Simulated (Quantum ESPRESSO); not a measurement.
# Band extrema and thermoelectric coefficients of K3SeF (invented, antiperovskite type)

How do electrons and holes move in K3SeF (invented, antiperovskite type)? Find the band edges, their curvature and the transport coefficients against doping.

Main program and level: Quantum ESPRESSO 7.5; DFT PBE, scalar-relativistic, plane waves, GBRV ultrasoft pseudopotentials.

## Step 1: Set-up

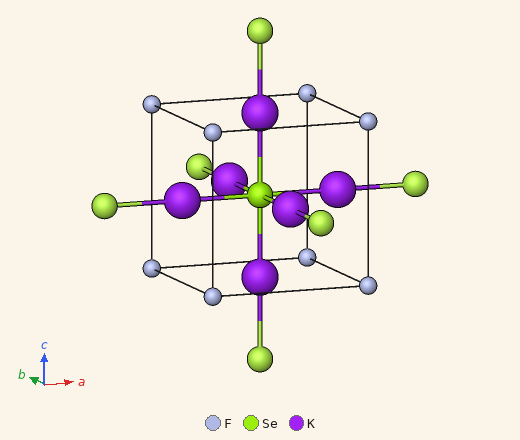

The cell as given, slightly off an axis (fluorine light blue, selenium green, potassium purple). Some periodic images of atoms are drawn too.

## Step 2: A first look on a coarse mesh

A cheap first run: it tells metal from semiconductor and sets the mesh and the occupations of what follows.

probe.in

```
&CONTROL
  calculation = 'scf'
  prefix      = 'x'
  outdir      = './tmp'
  pseudo_dir  = './pseudo'
  tprnfor     = .true.
  tstress     = .true.
  verbosity   = 'high'
/
&SYSTEM
  ibrav       = 0
  nat         = 5
  ntyp        = 3
  ecutwfc     = 45.0
  ecutrho     = 270.0
  occupations = 'smearing'
  smearing    = 'gaussian'
  degauss     = 0.01
/
&ELECTRONS
  conv_thr         = 1.0d-07
  mixing_beta      = 0.7
  electron_maxstep = 100
/
ATOMIC_SPECIES
 F      18.9984  F.upf
 Se     78.9710  Se.upf
 K      39.0983  K.upf
CELL_PARAMETERS angstrom
     6.720000000    0.000000000    0.000000000
     0.000000000    6.720000000    0.000000000
     0.000000000    0.000000000    6.720000000
ATOMIC_POSITIONS crystal
 F      0.000000000   0.000000000   0.000000000
 Se     0.500000000   0.500000000   0.500000000
 K      0.500000000   0.500000000   0.000000000
 K      0.500000000   0.000000000   0.500000000
 K      0.000000000   0.500000000   0.500000000
K_POINTS automatic
 4 4 4 0 0 0
```

Command:

```console
> OMP_NUM_THREADS=1 mpirun -n 4 pw.x -nk 4 -in probe.in > probe.out
```

What it wrote:

```text
Program PWSCF v.7.5

     This program is part of the open-source Quantum ESPRESSO suite
     for quantum simulation of materials; please cite
         "P. Giannozzi et al., J. Phys.:Condens. Matter 21 395502 (2009);
         "P. Giannozzi et al., J. Phys.:Condens. Matter 29 465901 (2017);
         "P. Giannozzi et al., J. Chem. Phys. 152 154105 (2020);
     in publications or presentations arising from this work. More details at

     Message from routine setup:
     using ibrav=0 with symmetry is DISCOURAGED, use correct ibrav instead

     G-vector sticks info
     --------------------
     sticks:   dense  smooth     PW     G-vecs:    dense   smooth      PW
     Sum        3457    2313    665               153411    83599   12557

     Using Slab Decomposition

     bravais-lattice index     =            0
     lattice parameter (alat)  =      12.6990  a.u.
     unit-cell volume          =    2047.8796 (a.u.)^3
     number of atoms/cell      =            5
     number of atomic types    =            3
     number of electrons       =        40.00
     number of Kohn-Sham states=           24
     kinetic-energy cutoff     =      45.0000  Ry
     charge density cutoff     =     270.0000  Ry
     scf convergence threshold =      1.0E-07
     mixing beta               =       0.7000
     number of iterations used =            8  plain     mixing
     Exchange-correlation=  SLA  PW   PBX  PBC
                           (   1   4   3   4   0   0   0)

     celldm(1)=  12.698960  celldm(2)=   0.000000  celldm(3)=   0.000000
     celldm(4)=   0.000000  celldm(5)=   0.000000  celldm(6)=   0.000000

     crystal axes: (cart. coord. in units of alat)
               a(1) = (   1.000000   0.000000   0.000000 )
               a(2) = (   0.000000   1.000000   0.000000 )
               a(3) = (   0.000000   0.000000   1.000000 )

     reciprocal axes: (cart. coord. in units 2 pi/alat)
               b(1) = (  1.000000  0.000000  0.000000 )
               b(2) = (  0.000000  1.000000  0.000000 )
               b(3) = (  0.000000  0.000000  1.000000 )

     PseudoPot. # 1 for F  read from file:
     ./pseudo/F.upf
     Pseudo is Ultrasoft, Zval =  7.0
     Using radial grid of  799 points,  4 beta functions with:
                l(1) =   0
                l(2) =   0
                l(3) =   1
                l(4) =   1
     Q(r) pseudized with  8 coefficients,  rinner =    0.950   0.950   0.950

     PseudoPot. # 2 for Se read from file:
     ./pseudo/Se.upf
     Pseudo is Ultrasoft + core correction, Zval =  6.0
     Using radial grid of  877 points,  6 beta functions with:
                l(1) =   0
                l(2) =   0
                l(3) =   1
                l(4) =   1
                l(5) =   2
                l(6) =   2
     Q(r) pseudized with  8 coefficients,  rinner =    1.300   1.300   1.300
                                                       1.300   1.300

     PseudoPot. # 3 for K  read from file:
     ./pseudo/K.upf
     Pseudo is Ultrasoft + core correction, Zval =  9.0
     Using radial grid of  841 points,  6 beta functions with:
                l(1) =   0
                l(2) =   0
                l(3) =   1
                l(4) =   1
                l(5) =   2
                l(6) =   2
     Q(r) pseudized with  6 coefficients,  rinner =    1.500   1.500   1.500
                                                       1.500   1.500

     atomic species   valence    mass     pseudopotential
     F                 7.00    18.99840     F ( 1.00)
     Se                6.00    78.97100     Se( 1.00)
     K                 9.00    39.09830     K ( 1.00)

     48 Sym. Ops., with inversion, found

                                    s                        frac. trans.

      isym =  1     identity

 cryst.   s( 1) = (     1          0          0      )
                  (     0          1          0      )
                  (     0          0          1      )

 cart.    s( 1) = (  1.0000000  0.0000000  0.0000000 )
                  (  0.0000000  1.0000000  0.0000000 )
                  (  0.0000000  0.0000000  1.0000000 )

      isym =  2     180 deg rotation - cart. axis [0,0,1]

 cryst.   s( 2) = (    -1          0          0      )
                  (     0         -1          0      )
                  (     0          0          1      )

 cart.    s( 2) = ( -1.0000000  0.0000000  0.0000000 )
                  (  0.0000000 -1.0000000  0.0000000 )
                  (  0.0000000  0.0000000  1.0000000 )

      isym =  3     180 deg rotation - cart. axis [0,1,0]

 cryst.   s( 3) = (    -1          0          0      )
                  (     0          1          0      )
                  (     0          0         -1      )

 cart.    s( 3) = ( -1.0000000  0.0000000  0.0000000 )
                  (  0.0000000  1.0000000  0.0000000 )
                  (  0.0000000  0.0000000 -1.0000000 )

      isym =  4     180 deg rotation - cart. axis [1,0,0]

 cryst.   s( 4) = (     1          0          0      )
                  (     0         -1          0      )
                  (     0          0         -1      )

 cart.    s( 4) = (  1.0000000  0.0000000  0.0000000 )
                  (  0.0000000 -1.0000000  0.0000000 )
                  (  0.0000000  0.0000000 -1.0000000 )

      isym =  5     180 deg rotation - cart. axis [1,1,0]

 cryst.   s( 5) = (     0          1          0      )
[...]
cart.    s( 5) = (  0.0000000  1.0000000  0.0000000 )
[...]
isym =  6     180 deg rotation - cart. axis [1,-1,0]

 cryst.   s( 6) = (     0         -1          0      )
[...]
cart.    s( 6) = (  0.0000000 -1.0000000  0.0000000 )
[...]
isym =  7      90 deg rotation - cart. axis [0,0,-1]

 cryst.   s( 7) = (     0         -1          0      )
[...]
cart.    s( 7) = (  0.0000000  1.0000000  0.0000000 )
[...]
isym =  8      90 deg rotation - cart. axis [0,0,1]

 cryst.   s( 8) = (     0          1          0      )
[...]
cart.    s( 8) = (  0.0000000 -1.0000000  0.0000000 )
[...]
isym =  9     180 deg rotation - cart. axis [1,0,1]

 cryst.   s( 9) = (     0          0          1      )
[...]
cart.    s( 9) = (  0.0000000  0.0000000  1.0000000 )
[...]
isym = 10     180 deg rotation - cart. axis [-1,0,1]

 cryst.   s(10) = (     0          0         -1      )
[...]
cart.    s(10) = (  0.0000000  0.0000000 -1.0000000 )
[...]
-30.9695 -30.9671 -30.9667 -18.9352 -14.5026 -14.5022 -14.5022 -14.4965
   -14.4965 -14.4959 -14.3346 -14.3264 -14.3264 -10.6642  -0.9423  -0.7338
    -0.7338  -0.6390  -0.6032  -0.6032   1.4517   3.1827   3.7295   4.1805

     occupation numbers
     1.0000   1.0000   1.0000   1.0000   1.0000   1.0000   1.0000   1.0000
     1.0000   1.0000   1.0000   1.0000   1.0000   1.0000   1.0000   1.0000
     1.0000   1.0000   1.0000   1.0000   0.0000   0.0000   0.0000   0.0000

          k = 0.0000 0.0000-0.5000 ( 10436 PWs)   bands (ev):

   -30.9688 -30.9677 -30.9667 -18.9352 -14.5016 -14.4997 -14.4997 -14.4984
   -14.4984 -14.4961 -14.3434 -14.3270 -14.3270 -10.6384  -1.1352  -0.7264
    -0.7264  -0.6640  -0.6228  -0.6228   2.0255   2.5128   4.3400   4.6274

     occupation numbers
     1.0000   1.0000   1.0000   1.0000   1.0000   1.0000   1.0000   1.0000
[...]
k = 0.0000 0.2500 0.2500 ( 10435 PWs)   bands (ev):

[...]
occupation numbers
[...]
k = 0.0000 0.2500-0.5000 ( 10468 PWs)   bands (ev):

[...]
occupation numbers
[...]
k = 0.0000-0.5000-0.5000 ( 10488 PWs)   bands (ev):

[...]
occupation numbers
[...]
k = 0.2500 0.2500 0.2500 ( 10486 PWs)   bands (ev):

[...]
occupation numbers
[...]
k = 0.2500 0.2500-0.5000 ( 10418 PWs)   bands (ev):

[...]
occupation numbers
[...]
k = 0.2500-0.5000-0.5000 ( 10404 PWs)   bands (ev):

[...]
occupation numbers
[...]
1.0000   1.0000   1.0000   1.0000   1.0000   1.0000   1.0000   1.0000
     1.0000   1.0000   1.0000   1.0000   0.0000   0.0000   0.0000   0.0000

          k =-0.5000-0.5000-0.5000 ( 10432 PWs)   bands (ev):

   -30.9677 -30.9677 -30.9677 -18.9351 -14.5138 -14.5138 -14.5138 -14.4835
   -14.4835 -14.4835 -14.4162 -14.3054 -14.3054 -10.5383  -1.1509  -1.1509
    -1.1509  -0.6414  -0.6414  -0.6414   3.5087   3.5087   3.5087   3.8937

     occupation numbers
     1.0000   1.0000   1.0000   1.0000   1.0000   1.0000   1.0000   1.0000
     1.0000   1.0000   1.0000   1.0000   1.0000   1.0000   1.0000   1.0000
     1.0000   1.0000   1.0000   1.0000   0.0000   0.0000   0.0000   0.0000

     the Fermi energy is     0.4543 ev

!    total energy              =    -263.47793091 Ry
     estimated scf accuracy    <       0.00000004 Ry
     smearing contrib. (-TS)   =      -0.00000000 Ry
     internal energy E=F+TS    =    -263.47793091 Ry

     The total energy is F=E-TS. E is the sum of the following terms:
     one-electron contribution =    -167.80674056 Ry
     hartree contribution      =      91.16051675 Ry
     xc contribution           =     -66.16222565 Ry
     ewald contribution        =    -120.66948146 Ry

     convergence has been achieved in  11 iterations

     Forces acting on atoms (cartesian axes, Ry/au):

     atom    1 type  1   force =     0.00000000    0.00000000    0.00000000
     atom    2 type  2   force =     0.00000000    0.00000000    0.00000000
     atom    3 type  3   force =     0.00000000    0.00000000    0.00000000
     atom    4 type  3   force =     0.00000000    0.00000000    0.00000000
     atom    5 type  3   force =     0.00000000    0.00000000    0.00000000
     The non-local contrib.  to forces
     atom    1 type  1   force =     0.00000000    0.00000000    0.00000000
     atom    2 type  2   force =     0.00000000    0.00000000    0.00000000
     atom    3 type  3   force =     0.00000000    0.00000000    0.00000000
     atom    4 type  3   force =     0.00000000    0.00000000    0.00000000
     atom    5 type  3   force =     0.00000000    0.00000000    0.00000000
     The ionic contribution  to forces
     atom    1 type  1   force =    -0.00000000   -0.00000000   -0.00000000
     atom    2 type  2   force =     0.00000000    0.00000000    0.00000000
     atom    3 type  3   force =     0.00000000    0.00000000   -0.00000000
     atom    4 type  3   force =     0.00000000   -0.00000000    0.00000000
     atom    5 type  3   force =    -0.00000000    0.00000000    0.00000000
     The local contribution  to forces
     atom    1 type  1   force =     0.00000000    0.00000000    0.00000000
[...]
The core correction contribution to forces
[...]
The Hubbard contrib.    to forces
[...]
atom    3 type  3   force =     0.00000000    0.00000000    0.00000000
     atom    4 type  3   force =     0.00000000    0.00000000    0.00000000
     atom    5 type  3   force =     0.00000000    0.00000000    0.00000000
     The SCF correction term to forces
     atom    1 type  1   force =     0.00000000    0.00000000    0.00000000
     atom    2 type  2   force =     0.00000000   -0.00000000   -0.00000000
     atom    3 type  3   force =     0.00000000    0.00000000    0.00000000
     atom    4 type  3   force =     0.00000000   -0.00000000    0.00000000
     atom    5 type  3   force =     0.00000000   -0.00000000    0.00000000

     Total force =     0.000000     Total SCF correction =     0.000000

     Computing stress (Cartesian axis) and pressure

          total   stress  (Ry/bohr**3)                   (kbar)     P=      -16.60
  -0.00011284   0.00000000   0.00000000          -16.60        0.00        0.00
   0.00000000  -0.00011284   0.00000000            0.00      -16.60        0.00
   0.00000000   0.00000000  -0.00011284            0.00        0.00      -16.60

     kinetic stress (kbar)   3789.41      0.00      0.00
                                0.00   3789.41      0.00
                                0.00      0.00   3789.41

     local   stress (kbar)  -4077.68     -0.00      0.00
                               -0.00  -4077.68     -0.00
                                0.00     -0.00  -4077.68

     nonloc. stress (kbar)   1953.27      0.00      0.00
                                0.00   1953.27      0.00
                                0.00      0.00   1953.27

     hartree stress (kbar)   2182.77      0.00      0.00
                                0.00   2182.77      0.00
                                0.00      0.00   2182.77

     exc-cor stress (kbar)    917.82      0.00      0.00
                                0.00    917.82      0.00
                                0.00      0.00    917.82

     corecor stress (kbar)  -1892.84     -0.00      0.00
                               -0.00  -1892.84     -0.00
                                0.00     -0.00  -1892.84

     ewald   stress (kbar)  -2889.35      0.00     -0.00
                                0.00  -2889.35     -0.00
                               -0.00     -0.00  -2889.35

     hubbard stress (kbar)      0.00      0.00      0.00
                                0.00      0.00      0.00
                                0.00      0.00      0.00

     DFT-D   stress (kbar)      0.00      0.00      0.00
[...]
XDM     stress (kbar)      0.00      0.00      0.00
[...]
dft-nl  stress (kbar)      0.00      0.00      0.00
                                0.00      0.00      0.00
                                0.00      0.00      0.00

     TS-vdW  stress (kbar)      0.00      0.00      0.00
                                0.00      0.00      0.00
                                0.00      0.00      0.00

     MDB     stress (kbar)      0.00      0.00      0.00
                                0.00      0.00      0.00
                                0.00      0.00      0.00

     3D-RISM stress (kbar)      0.00      0.00      0.00
                                0.00      0.00      0.00
                                0.00      0.00      0.00

     Writing all to output data dir ./tmp/x.save/ :
     XML data file, charge density, pseudopotentials, collected wavefunctions

   JOB DONE.
```

Run time: 22 s. Hardware: 4 MPI ranks of AMD EPYC 9R14 (Zen 4), shared host; peak memory 0.3 GiB.

Numbers from this step:

| Item | Value |
| --- | --- |
| free energy | -3584.7999 eV |
| energy per atom | -716.9600 eV |
| volume per atom | 60.69 Å³ |
| pressure | -1.660 GPa |
| gap on the ground-state mesh | 1.697 eV |

The cell starts stretched (-1.7 GPa), and the mesh shows a gap of 1.70 eV.

(Continued in part 2 of 5.)

[Launcher and loader lines and one remark on files are left out of these logs.]

[Logs are printed without paths, hosts, clocks, repeated set-up lines and the standing remarks that a program may print on its own settings, such as how far it seeks lower states.]

[Hosts, paths, dates, database ids (printed as entryN), source tags and the programs' standing remarks are cut or masked in the printed files.]
